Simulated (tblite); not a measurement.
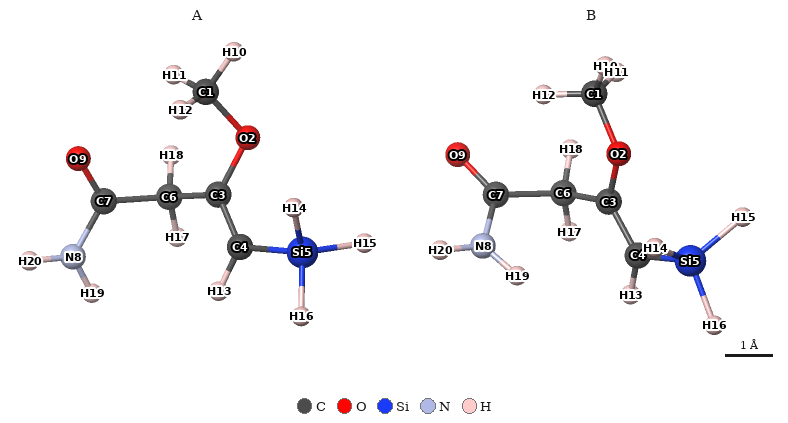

Two geometries of C5H11NO2Si, drawn at one scale. One is the start of a relaxation, the other its converged end. The picture is a ball-and-stick view, seen at a tilt.

All numbers below come from GFN2-xTB geometry optimisation, gas phase (tblite 0.8.0). 

**Which one is relaxed?**

Structure B is the relaxed one. The largest move after the best rigid fit is that of H19, 1.73 Å. By element the largest moves are H 1.73 Å, O 1.07 Å, N 0.89 Å, C 0.40 Å, Si 0.24 Å. Among the contacts that change: C4–Si5 1.819 → 1.873 Å, O2–C3 1.390 → 1.364 Å, C3–C4 1.360 → 1.336 Å, C7–N8 1.371 → 1.349 Å. Bond angles that change, for instance: C1–O2–C3 112.1° → 120.4°, Si5–C4–H13 113.6° → 121.8°, C3–C4–Si5 127.7° → 119.6°. Among other motions, groups turn about O2–C3 by about 70°, C6–C7 by about 60°, C3–C6 by about 25°. Over 177 geometry steps the energy falls by 34.9 kJ/mol. Cost: 3.2 s on 1 thread of Intel(R) Xeon(R) Processor @ 2.70GHz, on a shared host.
